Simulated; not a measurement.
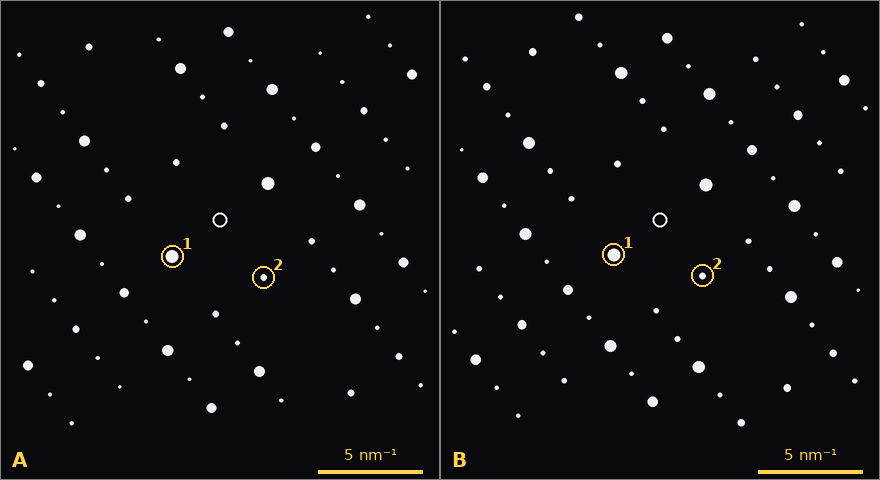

Kinematic electron diffraction patterns (200 kV, B = 0.5 Å², same scale) along [110] of the run's own cell, for the start and the end of one relaxation of Sb2As3 with DFT PBE, scalar-relativistic, plane waves, PAW. k mesh 6×6×6. The start is a generated model structure, and the relaxation ends in the nearest stationary point of its symmetry, not necessarily the ground state. Spot 1 is -1 1 0 and spot 2 is 0 0 2 in both.

Start structure:

```
CELL_PARAMETERS angstrom
3.57978 2.06679 6.29162
-3.57978 2.06679 6.29162
0.00000 -4.13357 6.29162
ATOMIC_POSITIONS crystal
Sb 0.36215 0.36215 0.36215
Sb 0.13785 0.13785 0.13785
Sb 0.63785 0.63785 0.63785
Sb 0.86215 0.86215 0.86215
As 0.51169 0.98831 0.25000
As 0.25000 0.51169 0.98831
As 0.98831 0.25000 0.51169
As 0.48831 0.01169 0.75000
As 0.75000 0.48831 0.01169
As 0.01169 0.75000 0.48831
```

**Which pattern belongs to the start structure, and which to the relaxed one?**

B is the start: its cell gives d(1) = 3.580 Å, d(2) = 2.945 Å and an angle of 90.0°. A is the relaxed structure, with d(1) = 3.436 Å (-4.0 %), d(2) = 2.862 Å (-2.8 %) and 90.0°.

**Name reflections whose intensity changes strongly on relaxation.**

3 -3 0 goes from 22 to 8.1 % of the strongest spot.

**What did the relaxation do to the structure and the energy?**

The volume changed by +2.1 % to 28.50 Å³ an atom; with the mean shift removed, the atoms moved by up to 0.13 Å relative to the cell; the space group stayed R-3c (No. 167); the free energy fell by 4.9 meV an atom. Relaxed cell: a = 8.019 Å, b = 8.019 Å, c = 8.019 Å, α = 50.75°, β = 50.75°, γ = 50.75°.

Cost: the PBE cell relaxation behind this (10 atoms in its input) took 14 min of wall time on one thread of Intel Xeon Platinum 8259CL (Skylake/Cascade Lake), with a peak memory of 0.99 GiB. Launch command: `dft run input.yaml --threads 1 --pin off --max-ram 2560MiB --backend cpu --events-out ev --progress --plain --runs-dir out`. The host was shared, so the time is rough. The program was a development build.
